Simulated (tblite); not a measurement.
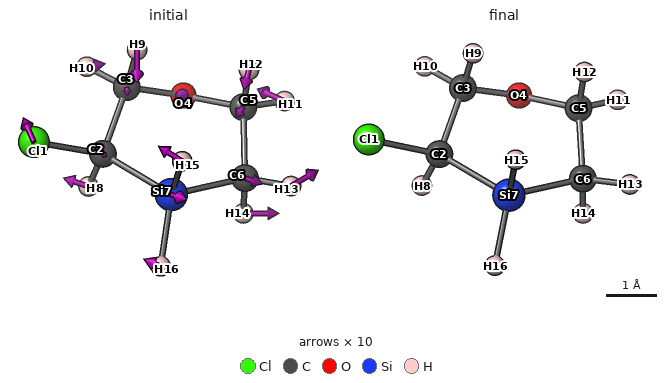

The structure of C4H9ClOSi before (left) and after (right) a relaxation, at one scale. The purple arrows give the displacements, 10 times their true length.

Style: ball-and-stick. Shown at a tilt.

These are results of GFN2-xTB geometry optimisation, gas phase in tblite, not measurements. 

**What changed between the two?**

After 30 geometry steps the energy has fallen by 3.24 kcal/mol. The largest move after the best rigid fit is that of H9, 0.087 Å. By element the largest moves are H 0.087 Å, Cl 0.066 Å, Si 0.046 Å, O 0.043 Å, C 0.040 Å. Some distances before and after: C2–Si7 1.880 → 1.914 Å, O4–C5 1.443 → 1.410 Å, C3–O4 1.436 → 1.405 Å, Si7–H15 1.490 → 1.465 Å. Bond angles that change, for instance: C2–C3–H9 113.1° → 109.4°, Si7–C2–H8 108.6° → 112.2°, C2–Si7–H15 111.5° → 108.2°.

The GFN2-xTB geometry optimisation behind this (16 atoms in its input) took 0.15 s on one thread of AMD EPYC 9R45, with a peak memory of 0.18 GiB. The host was shared with other jobs, which can slow a run.
